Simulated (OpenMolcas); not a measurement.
# Pr⁴⁺ complex: multiconfigurational calculation

System: Pr⁴⁺ with 8 ligands (Cl; cube, 2.86 Å), neutralised by 8 outer point charges of +0.5 e, whose field is part of the energies.
Method: state-averaged SS-CASPT2, IPEA shift 0.25, imaginary shift 0.1 hartree, closed shells 5s 5p of the metal and the valence shells of the ligands correlated, active space 1 electron in the shell 4f, basis ANO-RCC-VDZP on the metal and ANO-RCC-VDZP on the ligands, DKH2 scalar Hamiltonian, spin-orbit coupling by RASSI with atomic mean-field integrals (OpenMolcas).

**Input**
```
&GATEWAY
Coord
9

Pr 0.0 0.0 0.0
Cl 1.651222 1.651222 1.651222
Cl 1.651222 1.651222 -1.651222
Cl 1.651222 -1.651222 1.651222
Cl 1.651222 -1.651222 -1.651222
Cl -1.651222 1.651222 1.651222
Cl -1.651222 1.651222 -1.651222
Cl -1.651222 -1.651222 1.651222
Cl -1.651222 -1.651222 -1.651222
Basis=Pr.ANO-RCC-VDZP,Cl.ANO-RCC-VDZP
Group=XYZ
NoMove
AngMom=0.0 0.0 0.0
AMFI
RICD
XField
4 Angstrom 0
3.036863 3.036863 3.036863 0.500000
3.036863 3.036863 -3.036863 0.500000
3.036863 -3.036863 3.036863 0.500000
3.036863 -3.036863 -3.036863 0.500000
&SEWARD
&RASSCF
FileOrb=start.orb
Symmetry=2
Spin=2
nActEl=1 0 0
Inactive=51 48
Ras2=0 7
CIRoot=7 7 1
SDav=7
CIMx=300
Iter=150 100
PrWF=0.3
OrbListing=Nothing
MaxOrb=0
LevShft=1.0
>>> COPY $Project.JobIph JOB001
&RASSI
NrOfJobIphs=1 7
1 2 3 4 5 6 7
IphNames
JOB001
EJob
SpinOrbit
DIPRint=1.0
SOCoupling=1000.0
Subsets=2
Property=9
'ANGMOM' 1 'ANGMOM' 2 'ANGMOM' 3 'MLTPL  1' 1 'MLTPL  1' 2 'MLTPL  1' 3
'AMFI' 1 'AMFI' 2 'AMFI' 3
SOProperty=3
'ANGMOM' 1 'ANGMOM' 2 'ANGMOM' 3
>>> COPY JOB001 $Project.JobIph
&CASPT2
Multistate=7 1 2 3 4 5 6 7
NoMult
Frozen=34 29
IPEA=0.25
Imaginary=0.1
MaxIter=60
WThr=0.0 0.3 0.05
PrWF=0.5
NoMix
```

The file start.orb holds starting orbitals from an earlier step. A driver script formed the levels outside the program, from RASSI's spin-orbit matrix and the CASPT2 energies (for multi-state variants, the effective Hamiltonian), averaged over the components of each term or state. The log and the time are those of the CASPT2 step.

Run as:
```bash
OMP_NUM_THREADS=1 MOLCAS_MEM=2457 MOLCAS_PROJECT=a pymolcas a.inp > a.log  # once for each step of the input, in one work folder
```

**Log (extracts)**
```
--- CASPT2 ---
Orbital specifications:
      -----------------------

      Symmetry species                           1   2
                                                ag  au
      Frozen orbitals                           34  29
      Inactive orbitals                         17  19
      Active orbitals                            0   7
      Secondary orbitals                        57  49
      Deleted orbitals                           0   0
      Number of basis functions                108 104
Type of calculation                        SS-CASPT2
      Fock operator                              state-specific
      IPEA shift                                 0.25
      Real shift                                 0.00
      Imaginary shift                            0.10
      The input orbitals will be transformed to quasi-canonical
Reference energy:      -12918.8518444516
      E2 (Non-variational):      -1.5354426960
      Shift correction:          -0.0031303526
      E2 (Variational):          -1.5385730486
      Total energy:          -12920.3904175002
      Residual norm:              0.0000002540
      Reference weight:           0.60443
      Contributions to the CASPT2 correlation energy
      Active & Virtual Only:          0.0000000003
      One Inactive Excited:          -0.0293246219
      Two Inactive Excited:          -1.5061180744
Reference energy:      -12918.8518444516
      E2 (Non-variational):      -1.5354308797
      Shift correction:          -0.0031262142
      E2 (Variational):          -1.5385570939
      Total energy:          -12920.3904015455
      Residual norm:              0.0000002476
      Reference weight:           0.60445
      Contributions to the CASPT2 correlation energy
      Active & Virtual Only:          0.0000000003
      One Inactive Excited:          -0.0293101362
      Two Inactive Excited:          -1.5061207439
::    CASPT2 Root  1     Total energy: -12920.39041750
::    CASPT2 Root  2     Total energy: -12920.39040155
::    CASPT2 Root  3     Total energy: -12920.39045638
::    CASPT2 Root  4     Total energy: -12920.39046368
::    CASPT2 Root  5     Total energy: -12920.39039403
::    CASPT2 Root  6     Total energy: -12920.39040881
::    CASPT2 Root  7     Total energy: -12920.37935876
```

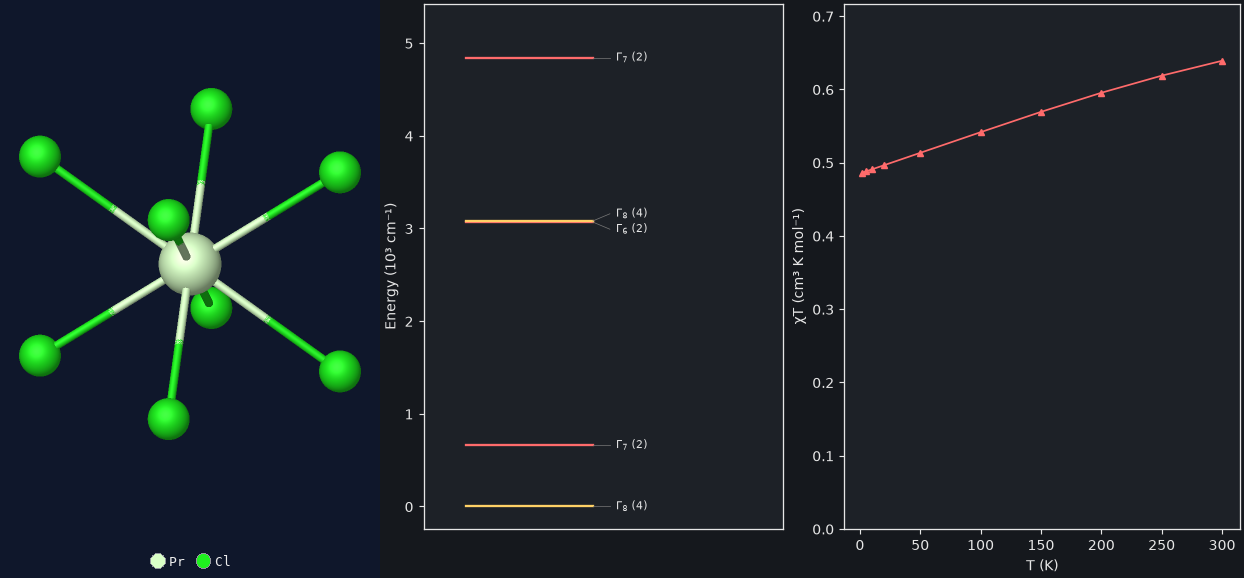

Figure 1. Pr⁴⁺ (4f) with 8 ligands, Cl⁻, at 2.86 Å (arrangement: cube, Oh), neutralised by outer point charges of +0.5 e, and its levels and susceptibility. Labels give the representation in O, Td, D4 or D3 as the site allows (double group for half-integer spin) where it could be assigned and, in brackets, the degeneracy; spin-free states, where drawn, share the zero of the spin-orbit levels. Powder susceptibility by Van Vleck's formula. The ground level is Γ₈, 4-fold degenerate, 100 % from states of spin multiplicity 2, effective J = 2.50, with |mJ| = 1/2 the largest share (50 %). The next level lies at 661 cm⁻¹ (Γ₇). The lowest J multiplet spreads over 661 cm⁻¹. χT is 0.486 cm³ K mol⁻¹ at 2 K and 0.639 at 300 K, an effective moment of 2.26 μB.

**Results in brief**

```tsv
quantity	value
outcome	converged
energy of the lowest spin-free term	−12920.39043 hartree
energy of the lowest spin-orbit level	−12920.39843 hartree
CASPT2 correlation energy	−1.5386 hartree
largest spread among components of a term	15.3 cm⁻¹
lowest reference weight	0.604
hardware	1 thread of Arm Neoverse V2, 24 GiB of memory available, shared host
wall time	81 s
peak memory	0.6 GiB
```

**Remarks**

Limits: covalent bonds, ligand orbitals missing from the active space; distances are set from ionic radii, not optimised.
